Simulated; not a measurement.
**ZnSe wire along [110], 16 atoms a period, H-terminated: bands by functional**

Aim: is the ZnSe wire along [110], 16 atoms a period, H-terminated a metal or a semiconductor?

Program: an electronic-structure code. Level of theory: DFT PBE, plane waves, PAW; relaxation of a wire's period; PAW set soft_1, in the first sound run; inputs show where later runs differ. Results are calculated unless marked as measured.

**1. The starting structure**

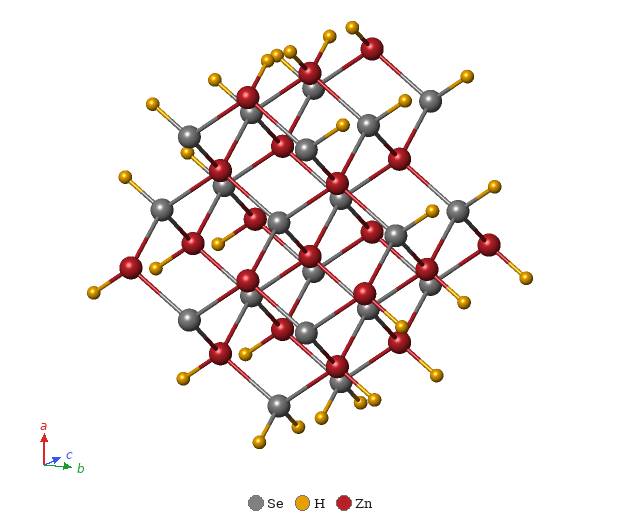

The starting structure, seen at a slant to the c axis (selenium grey, hydrogen orange, zinc red). 1×1×2 cells are drawn. Some periodic images of atoms are drawn too.

The cell holds 28 atoms: 8 Se, 12 H and 8 Zn. Its edges and angles: a = 18.658 Å, b = 17.498 Å, c = 4.059 Å, α = 90.0°, β = 90.0°, γ = 90.0°. Vacuum lies along a and b. The structure's axis is c.

**2. Relaxation of atoms and period**

Band widths follow the bond lengths, so the wire is relaxed first. The atoms and the third cell vector are free; the box across stays fixed as vacuum. A Fermi-Dirac smearing is set since the result may be a metal. The pressure printed is a third of the stress's trace over the whole box, vacuum included; only the stress along the axis is relaxed.

File input.yaml:

```yaml
crystal:
  lattice:
    - [18.658, 0.0, 0.0]
    - [0.0, 17.498, 0.0]
    - [0.0, 0.0, 4.058792924]
  atoms:
    - { symbol: Se, position: [0.384321279, 0.384013091, 0.0] }
    - { symbol: H, position: [0.412340711, 0.194307921, 0.0] }
    - { symbol: Zn, position: [0.461231987, 0.268034324, 0.0] }
    - { symbol: Zn, position: [0.461231987, 0.499991857, 0.0] }
    - { symbol: Se, position: [0.691964113, 0.384013091, 0.0] }
    - { symbol: H, position: [0.740236512, 0.311219933, 0.0] }
    - { symbol: Zn, position: [0.768874822, 0.499991857, 0.0] }
    - { symbol: H, position: [0.182227463, 0.499991857, 0.186178948] }
    - { symbol: H, position: [0.817766097, 0.499991857, 0.317844399] }
    - { symbol: Se, position: [0.230499862, 0.499991857, 0.5] }
    - { symbol: H, position: [0.258519294, 0.310286688, 0.5] }
    - { symbol: H, position: [0.258519294, 0.689697027, 0.5] }
    - { symbol: Zn, position: [0.30741057, 0.384013091, 0.5] }
    - { symbol: Zn, position: [0.30741057, 0.615970624, 0.5] }
    - { symbol: Se, position: [0.538142696, 0.268034324, 0.5] }
    - { symbol: Se, position: [0.538142696, 0.731949391, 0.5] }
    - { symbol: Se, position: [0.538142696, 0.499991857, 0.5] }
    - { symbol: H, position: [0.586415095, 0.195241167, 0.5] }
    - { symbol: H, position: [0.586415095, 0.804742548, 0.5] }
    - { symbol: Zn, position: [0.615053404, 0.384013091, 0.5] }
    - { symbol: Zn, position: [0.615053404, 0.615970624, 0.5] }
    - { symbol: H, position: [0.817766097, 0.499991857, 0.682155601] }
    - { symbol: H, position: [0.182227463, 0.499991857, 0.813821052] }
    - { symbol: Se, position: [0.384321279, 0.615970624, 0.0] }
    - { symbol: H, position: [0.412340711, 0.805675794, 0.0] }
    - { symbol: Zn, position: [0.461231987, 0.731949391, 0.0] }
    - { symbol: Se, position: [0.691964113, 0.615970624, 0.0] }
    - { symbol: H, position: [0.740236512, 0.688763782, 0.0] }
kpoints:
  mp_grid: { grid: [1, 1, 20] }
scf:
  occupations: { method: fermi_dirac, width: 0.05 }
hamiltonian:
  xc: pbe
  pseudopotentials: { kind: paw, paw: { folder: soft_1 } }
relax:
  cell: { fix: [a, b, alpha, beta, gamma] }
  max_steps: 45
  f_tol: 0.03
```

Run with:

```console
> dft run input.yaml --threads 4 --pin off --max-ram 16384MiB --backend cpu --events-out ev --progress --plain --runs-dir out
```

Numbers of over 12 decimals in the logs are rounded to 6 here.

The program printed:

```text
Engine: dft, aarch64-unknown-linux-gnu
Pseudopotentials: kind: paw
Pseudopotential: Se, paw, valence charge 16, recommended cutoff 420 eV (normal), soft_1/Se.paw
Pseudopotential: H, paw, valence charge 1, recommended cutoff 420 eV (normal), soft_1/H.paw
Pseudopotential: Zn, paw, valence charge 12, recommended cutoff 420 eV (normal), soft_1/Zn.paw
Functional definition: PBE
  parameter kappa = 0.804
  parameter beta = 0.066725
  exchange = pbe_x(kappa = kappa, mu = beta*pi^2/3)
  correlation = pbe_c(beta = beta)
Crystal: 28 atoms, lattice volume = 1325.105 Å³
Basis set: ecut = 420 eV, 25849 PW (Γ), exchange–correlation on 250×240×60 points (8 copies of the dense FFT grid, shifted against one another)
Bands: 146, of which v1, the nominal top of the filled ones, is band 118 counted from 1 (117 counted from 0)
Symmetry: 4 space group operations
Space group: Pmm2 (ITA 25), of the structure as read, at distance tolerance 1.1e-4 Å
k-points: 11 of 20
Non-local potential: Se, projectors of the file, l = 0: 2, l = 1: 2, l = 2: 3, l = 3: 1
Non-local potential: H, projectors of the file, l = 0: 2, l = 1: 1
Non-local potential: Zn, projectors of the file, l = 0: 2, l = 1: 2, l = 2: 3, l = 3: 1
PAW form: soft (Blöchl's): semilocal exchange-correlation on the pseudo side does not see the compensation charge
PAW one-centre angular grid: Se, 590 points (default); XC on 64 Gauss nodes
PAW one-centre angular grid: H, 110 points (default); XC on 64 Gauss nodes
PAW one-centre angular grid: Zn, 590 points (default); XC on 64 Gauss nodes
Initial density: superposition of atomic densities (neutral atoms: chi_scale 0, normalization atom)
Initial wavefunctions: pseudopotential atomic-orbital guess
Functional: x = pbe(κ = 0.804, μ = 0.219515), c = pbe(β = 0.066725)
SCF iter   1: F=—  HF=-70502.215129 eV  |F-HF|=—  |Δ(HF+E_count)|=         —  Δρ=3.32e-2  dr2=2.34e1  ethr=3.10e-3  ⟨swp⟩=7.2  Hψ=7271  notcnv=0  defer=128
preconditioner: auto → Resta (q_TF=auto, 2.046 Å⁻¹)  ε∞=2.6  [insulator: Δε(μ)=0.168 eV  Ē_g=9.957 eV  σ=0.050 eV  W_gap=0.68  n_scr=196 (ndim 8)  ℏωp=12.7 eV  f_vac=0.604  D(μ)=0.74/eV (n_scr^D=0)  ε∞_Penn≈2.6  vacuum switching on, ρ_ref=7.2e-3 e/Å³]
SCF iter   2: F=—  HF=-70496.826984 eV  |F-HF|=—  |Δ(HF+E_count)|=    5.39e0  Δρ=1.58e-2  dr2=8.88e0  ethr=3.10e-3  ⟨swp⟩=3.9  Hψ=2805  notcnv=0  defer=225
preconditioner: auto → LDOS  [insulator: Δε(μ)=0.150 eV  Ē_g=10.487 eV  σ=0.050 eV  W_gap=0.62  n_scr=196 (ndim 8)  ℏωp=12.7 eV  f_vac=0.610  D(μ)=2.26/eV (n_scr^D=8)  ε∞_Penn≈2.5  β→1.0]
SCF iter   3: F=—  HF=-70495.808253 eV  |F-HF|=—  |Δ(HF+E_count)|=    1.02e0  Δρ=7.93e-3  dr2=1.26e0  ethr=3.10e-3  ⟨swp⟩=3.3  Hψ=2770  notcnv=0  defer=224
SCF iter   4: F=—  HF=-70495.574242 eV  |F-HF|=—  |Δ(HF+E_count)|=   2.34e-1  Δρ=6.80e-3  dr2=4.00e-1  ethr=5.36e-4  ⟨swp⟩=4.4  Hψ=2922  notcnv=0  defer=179
SCF iter   5: F=—  HF=-70495.453278 eV  |F-HF|=—  |Δ(HF+E_count)|=   1.21e-1  Δρ=1.24e-3  dr2=3.54e-2  ethr=1.69e-4  ⟨swp⟩=3.0  Hψ=2630  notcnv=0  defer=188
SCF iter   6: F=—  HF=-70495.451485 eV  |F-HF|=—  |Δ(HF+E_count)|=   1.79e-3  Δρ=6.75e-4  dr2=5.03e-3  ethr=1.50e-5  ⟨swp⟩=2.3  Hψ=2325  notcnv=0  defer=190
SCF iter   7: F=—  HF=-70495.451318 eV  |F-HF|=—  |Δ(HF+E_count)|=   1.67e-4  Δρ=3.53e-4  dr2=1.34e-3  ethr=2.13e-6  ⟨swp⟩=2.0  Hψ=2195  notcnv=0  defer=190
SCF iter   8: F=—  HF=-70495.451179 eV  |F-HF|=—  |Δ(HF+E_count)|=   1.39e-4  Δρ=1.19e-4  dr2=1.96e-4  ethr=5.68e-7  ⟨swp⟩=2.5  Hψ=2533  notcnv=0  defer=177
SCF iter   9: F=—  HF=-70495.451210 eV  |F-HF|=—  |Δ(HF+E_count)|=   3.13e-5  Δρ=5.47e-5  dr2=4.91e-5  ethr=8.29e-8  ⟨swp⟩=2.0  Hψ=2210  notcnv=0  defer=177
SCF iter  10: F=—  HF=-70495.451214 eV  |F-HF|=—  |Δ(HF+E_count)|=   3.77e-6  Δρ=2.75e-5  dr2=9.39e-6  ethr=2.08e-8  ⟨swp⟩=2.0  Hψ=2293  notcnv=0  defer=177
SCF iter  11: F=—  HF=-70495.451219 eV  |F-HF|=—  |Δ(HF+E_count)|=   4.86e-6  Δρ=1.65e-5  dr2=2.63e-6  ethr=3.98e-9  ⟨swp⟩=2.0  Hψ=2266  notcnv=0  defer=177
SCF iter  12: F=—  HF=-70495.451220 eV  |F-HF|=—  |Δ(HF+E_count)|=   1.24e-6  Δρ=5.01e-6  dr2=2.05e-7  ethr=1.12e-9  ⟨swp⟩=2.0  Hψ=2154  notcnv=0  defer=177
SCF iter  13: F=-70495.451221 eV  HF=-70495.451221 eV  |F-HF|=1.13e-7  |Δ(HF+E_count)|=   5.81e-7  Δρ=2.46e-6  dr2=4.56e-8  ethr=4.24e-11  ⟨swp⟩=4.3  Hψ=4949  notcnv=0
SCF 1 converged in 13 iterations: F = -70495.451221 eV  dr2 = 4.56e-8
  greatest PAW one-centre occupation: 1.000 electrons in one spin orbital (limit 2), on the Se atom at site 9 (counted from 0), in its partial waves of l = 2
relax step   1: F+E_penalty+E_count = -70495.45122078 eV  Δ(F+E_penalty+E_count) = +0.000e0 eV  max|allowed force component| = 1.393e0 eV/Å  Δτ_max = 0.0000 Å  P = +0.294 GPa  Ω = 1325.105 Å³  fix = [a, b, alpha, beta, gamma]  reactions: a +0.087, b -0.411 GPa  (13 SCF iters, dr2 threshold 1.00e-7 eV, accepted)
Crystal: 28 atoms, lattice volume = 1335.842 Å³
Basis set: ecut = 420 eV, 26025 PW (Γ), exchange–correlation on 250×240×60 points (8 copies of the dense FFT grid, shifted against one another)
Initial density: handed on by an earlier stage of this run
Initial wavefunctions: those handed on with the density
iter 1 solved again at ethr=3.13e-4 eV; its pass at ethr=3.10e-3 eV (dr2=7.39e-1 eV) is discarded
SCF iter   1: F=—  HF=-70497.029293 eV  |F-HF|=—  |Δ(HF+E_count)|=         —  Δρ=6.77e-3  dr2=7.37e-1  ethr=3.13e-4  ⟨swp⟩=5.8  Hψ=8189  notcnv=0
preconditioner: auto → Resta (q_TF=auto, 2.044 Å⁻¹)  ε∞=2.6  [insulator: Δε(μ)=0.347 eV  Ē_g=10.093 eV  σ=0.050 eV  W_gap=0.94  n_scr=200 (ndim 8)  ℏωp=12.7 eV  f_vac=0.625  D(μ)=0.38/eV (n_scr^D=0)  ε∞_Penn≈2.6  vacuum switching on, ρ_ref=7.4e-3 e/Å³]
SCF iter   2: F=—  HF=-70496.892935 eV  |F-HF|=—  |Δ(HF+E_count)|=   1.36e-1  Δρ=3.90e-3  dr2=3.35e-1  ethr=3.12e-4  ⟨swp⟩=4.5  Hψ=2935  notcnv=0  defer=35
preconditioner: auto → LDOS  [insulator: Δε(μ)=0.173 eV  Ē_g=10.170 eV  σ=0.050 eV  W_gap=0.70  n_scr=200 (ndim 8)  ℏωp=12.7 eV  f_vac=0.625  D(μ)=1.16/eV (n_scr^D=4)  ε∞_Penn≈2.6  β→1.0]
SCF iter   3: F=—  HF=-70496.864962 eV  |F-HF|=—  |Δ(HF+E_count)|=   2.80e-2  Δρ=1.49e-3  dr2=5.87e-2  ethr=1.42e-4  ⟨swp⟩=3.0  Hψ=2580  notcnv=0  defer=208
SCF iter   4: F=—  HF=-70496.856254 eV  |F-HF|=—  |Δ(HF+E_count)|=   8.71e-3  Δρ=7.27e-4  dr2=1.06e-2  ethr=2.49e-5  ⟨swp⟩=2.2  Hψ=2232  notcnv=0  defer=210
SCF iter   5: F=—  HF=-70496.854048 eV  |F-HF|=—  |Δ(HF+E_count)|=   2.21e-3  Δρ=1.89e-4  dr2=8.42e-4  ethr=4.48e-6  ⟨swp⟩=2.0  Hψ=2471  notcnv=0  defer=203
[...]
Initial wavefunctions: pseudopotential atomic-orbital guess (no wavefunctions were taken with the density)
iter 1 solved again at ethr=1.89e-7 eV; its pass at ethr=3.10e-3 eV (dr2=4.46e-4 eV) is discarded
SCF iter   1: F=—  HF=-70497.604312 eV  |F-HF|=—  |Δ(HF+E_count)|=         —  Δρ=3.35e-4  dr2=5.10e-5  ethr=1.89e-7  ⟨swp⟩=6.6  Hψ=13096  notcnv=0  defer=1
preconditioner: auto → LDOS  [metal: Δε(μ)=0.008 eV  Ē_g=10.088 eV  σ=0.050 eV  W_gap=0.04  n_scr=200 (ndim 8)  ℏωp=12.6 eV  f_vac=0.626  D(μ)=2.01/eV (n_scr^D=8)  β→1.0]
SCF iter   2: F=—  HF=-70497.673459 eV  |F-HF|=—  |Δ(HF+E_count)|=   6.91e-2  Δρ=5.41e-5  dr2=6.04e-5  ethr=2.16e-8  ⟨swp⟩=4.4  Hψ=3527  notcnv=0  defer=60
SCF iter   3: F=—  HF=-70497.673263 eV  |F-HF|=—  |Δ(HF+E_count)|=   1.96e-4  Δρ=6.51e-5  dr2=7.27e-5  ethr=2.16e-8  ⟨swp⟩=2.3  Hψ=2521  notcnv=0  defer=68
SCF iter   4: F=—  HF=-70497.673422 eV  |F-HF|=—  |Δ(HF+E_count)|=   1.60e-4  Δρ=2.26e-5  dr2=7.23e-6  ethr=2.16e-8  ⟨swp⟩=2.0  Hψ=2170  notcnv=0  defer=68
SCF iter   5: F=—  HF=-70497.673384 eV  |F-HF|=—  |Δ(HF+E_count)|=   3.86e-5  Δρ=5.50e-6  dr2=1.91e-6  ethr=3.06e-9  ⟨swp⟩=2.0  Hψ=2202  notcnv=0  defer=69
SCF iter   6: F=—  HF=-70497.673386 eV  |F-HF|=—  |Δ(HF+E_count)|=   2.03e-6  Δρ=1.43e-6  dr2=2.85e-8  ethr=8.11e-10  ⟨swp⟩=2.0  Hψ=1999  notcnv=0  defer=69
SCF iter   7: F=—  HF=-70497.673386 eV  |F-HF|=—  |Δ(HF+E_count)|=   3.21e-7  Δρ=6.52e-7  dr2=6.05e-9  ethr=1.21e-11  ⟨swp⟩=2.0  Hψ=2210  notcnv=0  defer=69
SCF iter   8: F=—  HF=-70497.673386 eV  |F-HF|=—  |Δ(HF+E_count)|=   9.58e-8  Δρ=2.94e-7  dr2=9.20e-10  ethr=2.56e-12  ⟨swp⟩=2.0  Hψ=2163  notcnv=0  defer=69
SCF iter   9: F=-70497.673386 eV  HF=-70497.673386 eV  |F-HF|=9.26e-8  |Δ(HF+E_count)|=   2.61e-7  Δρ=1.35e-7  dr2=1.97e-10  ethr=1.00e-12  ⟨swp⟩=5.0  Hψ=5454  notcnv=0
SCF 12 converged in 9 iterations: F = -70497.673386 eV  dr2 = 1.97e-10
relax step  12: F+E_penalty+E_count = -70497.67338640 eV  Δ(F+E_penalty+E_count) = -7.198e-3 eV  max|allowed force component| = 1.360e-2 eV/Å  Δτ_max = 0.0000 Å  P = +0.003 GPa  Ω = 1362.071 Å³  fix = [a, b, alpha, beta, gamma]  reactions: a -0.024, b +0.016 GPa  stress off target by 1.79e-2 GPa on what of the cell is left free  SCF on the basis re-selected at this cell (its energy is not comparable with the rows above)  (9 SCF iters)
basis re-selected at this cell: Δ(F+E_penalty+E_count) = -7.198e-3 eV, ΔP = +0.002 GPa vs the last step (what re-selecting the basis moved, of the pressure what is left beyond the Pulay correction that the steps carried, after the strain that the cell walked since its last selection, with what the two solves' SCF thresholds leave and, on support functions, any second-order correction that the steps lacked; it is no m [...]
SCF converged after 9 iterations
Free energy (F): -70497.673386 eV
Harris-Foulkes:  -70497.673386 eV  (|F-HF|=9.26e-8)
Internal energy: -70497.659324 eV  (E = F + TS)
E sigma→0 (E₀):  -70497.666355 eV
Entropy (-TS):   -0.014063 eV (-0.502 meV/atom)
Fermi energy:    -1.368546 eV
--- Per-component energies (eV) ---
  E_band       = -5117.534263
  E_kinetic    = 2207.682064
  E_local      = -146470.244947  (includes V_loc(G=0)·N_el)
  E_nonlocal   = 3728.252810
  E_hartree    = 70769.303037
  E_xc         = -1403.979702
  E_vxc        = -1253.387516  (∫ρ·V_xc dr)
  E_paw        = -32226.004260  (= ΣΔE_a)
  E_vpaw       = -4868.426878  (= ΣTr[D̂ρ^β])
  E_aug_tail   = -0.016129  (compensation charges beyond the density's cutoff)
  E_ewald      = 32897.347802
  E_smearing   = -0.014063  (= −TS)
  E_closure    = -0.000000  (closes the sum)
  Σ components = -70497.673386   (vs F -70497.673386, Δ=0.00e0)
--- Forces (eV/Å), atoms counted from 1 ---
  atom   1  Se     0.01130099    -0.00633970    -0.00000000
  atom   2  H     -0.00010742    -0.00090373     0.00000000
  atom   3  Zn    -0.00582608     0.00567007     0.00000000
  atom   4  Zn    -0.00512061     0.00000000     0.00000000
  atom   5  Se    -0.00651355    -0.00685503     0.00000000
  atom   6  H      0.00361064     0.00773999    -0.00000000
  atom   7  Zn    -0.00948135    -0.00000000     0.00000000
  atom   8  H      0.00093124     0.00000000     0.00961319
  atom   9  H      0.00592974     0.00000000     0.01359730
  atom  10  Se    -0.00520067     0.00000000     0.00000000
  atom  11  H      0.00249136    -0.00394562    -0.00000000
  atom  12  H      0.00249136     0.00394562    -0.00000000
  atom  13  Zn    -0.00669168     0.00746152     0.00000000
  atom  14  Zn    -0.00669168    -0.00746152     0.00000000
  atom  15  Se     0.00008692    -0.00087156     0.00000000
  atom  16  Se     0.00008692     0.00087156    -0.00000000
  atom  17  Se     0.01248355    -0.00000000    -0.00000000
  atom  18  H      0.00127723     0.00212290    -0.00000000
  atom  19  H      0.00127723    -0.00212290    -0.00000000
  atom  20  Zn    -0.00282980    -0.00485866     0.00000000
  atom  21  Zn    -0.00282980     0.00485866     0.00000000
  atom  22  H      0.00592974    -0.00000000    -0.01359730
  atom  23  H      0.00093124    -0.00000000    -0.00961319
  atom  24  Se     0.01130099     0.00633970    -0.00000000
  atom  25  H     -0.00010742     0.00090373    -0.00000000
  atom  26  Zn    -0.00582608    -0.00567007     0.00000000
  atom  27  Se    -0.00651355     0.00685503     0.00000000
  atom  28  H      0.00361064    -0.00773999    -0.00000000
  max |Σ_I F_I| component: 1.16e-7 eV/Å
--- Stress (GPa, compression-positive) ---
       -0.024379       0.000000       0.000000
        0.000000       0.016030       0.000000
        0.000000       0.000000       0.017896
  P = ⅓ Tr σ = 0.0032 GPa (0.032 kbar)
--- Relaxed structure (11 steps of the walk, 10 accepted, 1 SCFs on fresh bases) ---
  F+E_penalty+E_count = -70497.67338640 eV   max|allowed force component| = 1.360e-2 eV/Å   (the final SCF, on the basis selected at the relaxed cell)
  cell:  # Å, volume = 1362.0705 Å³
    - [18.658, 0, 0]
    - [0, 17.498, 0]
    - [0, 0, 4.172017]
  atoms:
    - { symbol: Se, position: [0.382973, 0.382918, 3.756855170241077e-19] }
    - { symbol: H, position: [0.418900, 0.173152, -1.6423071062164693e-18] }
    - { symbol: Zn, position: [0.440862, 0.257834, 5.229600350319634e-18] }
    - { symbol: Zn, position: [0.454125, 0.500000, 1.8450825011057434e-18] }
    - { symbol: Se, position: [0.689879, 0.396060, 5.636835108868098e-19] }
    - { symbol: H, position: [0.727443, 0.321471, 3.296184310208763e-18] }
    - { symbol: Zn, position: [0.799083, 0.500000, -7.677000816369565e-18] }
    - { symbol: H, position: [0.209998, 0.500000, 0.117842] }
    - { symbol: H, position: [0.834141, 0.500000, 0.387729] }
    - { symbol: Se, position: [0.242778, 0.500000, 0.5] }
    - { symbol: H, position: [0.253851, 0.295442, 0.5] }
    - { symbol: H, position: [0.253851, 0.704558, 0.5] }
    - { symbol: Zn, position: [0.303012, 0.366609, 0.5] }
    - { symbol: Zn, position: [0.303012, 0.633391, 0.5] }
    - { symbol: Se, position: [0.529790, 0.277170, 0.5] }
    - { symbol: Se, position: [0.529790, 0.722830, 0.5] }
    - { symbol: Se, position: [0.535500, 0.500000, 0.5] }
    - { symbol: H, position: [0.578626, 0.210439, 0.5] }
    - { symbol: H, position: [0.578626, 0.789561, 0.5] }
    - { symbol: Zn, position: [0.609787, 0.385777, 0.5] }
    - { symbol: Zn, position: [0.609787, 0.614223, 0.5] }
    - { symbol: H, position: [0.834141, 0.500000, 0.612271] }
    - { symbol: H, position: [0.209998, 0.500000, 0.882158] }
    - { symbol: Se, position: [0.382973, 0.617082, 3.75685517024103e-19] }
    - { symbol: H, position: [0.418900, 0.826848, -1.6423071062164699e-18] }
    - { symbol: Zn, position: [0.440862, 0.742166, 5.22960035031963e-18] }
    - { symbol: Se, position: [0.689879, 0.603940, 5.63683510886809e-19] }
    - { symbol: H, position: [0.727443, 0.678529, 3.2961843102087534e-18] }
```

It took 15 min on 4 threads of Arm Neoverse V2, shared host; peak memory 4.2 GiB; 59 min of CPU time.

Relaxation path:

```csv
step,energy less that of the first step (eV),largest force component (eV/Å),pressure (GPa),volume (Å³)
1,0.0000,1.3931,0.29,1325.11
2,-1.4029,0.8620,0.25,1335.84
3,-1.9032,0.3705,0.22,1344.12
4,-2.1041,0.3402,0.04,1349.21
5,-2.1632,0.1874,0.01,1349.24
6,-2.1399,0.9959,0.04,1350.49
7,-2.1904,0.1470,-0.05,1365.75
8,-2.2055,0.0800,0.02,1354.95
9,-2.2117,0.0959,-0.02,1359.97
10,-2.2143,0.0362,0.00,1361.03
11,-2.2150,0.0126,0.00,1362.07
12*,-2.2222,0.0136,0.00,1362.07
```

Relaxation steps marked * repeat the geometry before them on a plane-wave basis chosen anew for their cell, so energy and pressure can jump there. Relaxation step 6 was tried and not accepted.

The run keeps the 4 symmetry operations that it works with, so distortions that break them were not tested.

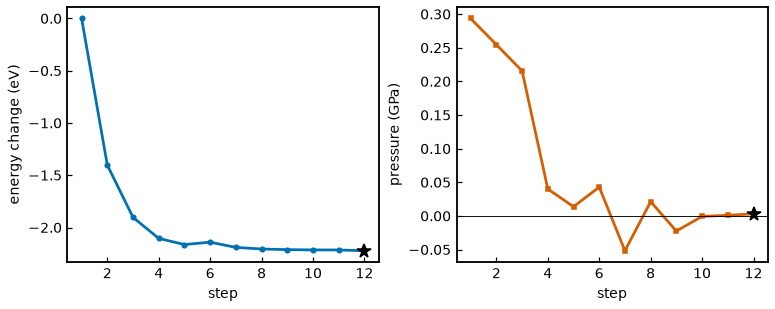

Energy and pressure along the relaxation. Stars mark steps on a basis chosen anew.

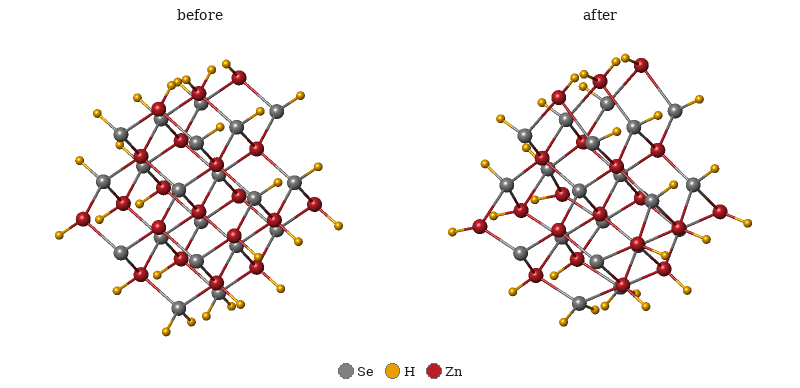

Before and after, at one scale.

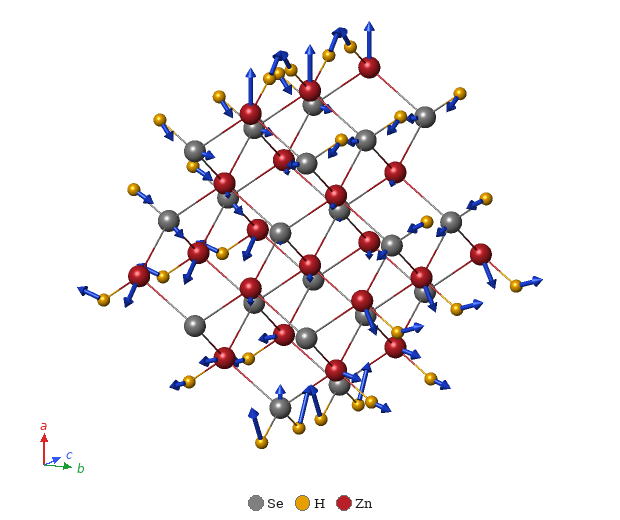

Displacements in the relaxation, exaggerated, measured against the changing cell; the longest in the cell stands for 0.59 Å. 1×1×2 cells are drawn. Some periodic images of atoms are drawn too.

```csv
cell as run,before,after,change
c (Å),4.059,4.172,+2.8 %
```

The atoms that moved most (Å, along periodic axes as changes of fractional coordinates times the final cell, across vacuum about the mean position):

```csv
atom,dx,dy,dz,length
H8,0.518,0.000,-0.285,0.591
H23,0.518,0.000,0.285,0.591
Zn7,0.564,0.000,0.000,0.564
H22,0.306,0.000,-0.292,0.422
H9,0.306,0.000,0.292,0.422
Zn3,-0.380,-0.179,0.000,0.420
Zn26,-0.380,0.179,0.000,0.420
H2,0.122,-0.370,0.000,0.390
```

Numbers from this step:

* energy at zero smearing: -70497.6664 eV
* cell length along the wire: 4.172 Å

The cell's length comes to 4.172 Å with spin left out.

(Part 1 of 2 ends here.)

[Logs are printed without paths, hosts, clocks, repeated set-up lines and the standing remarks that a program may print on its own settings, such as how far it seeks lower states.]

[Hosts, paths, dates, database ids (printed as entryN), source tags and the programs' standing remarks are cut or masked in the printed files.]
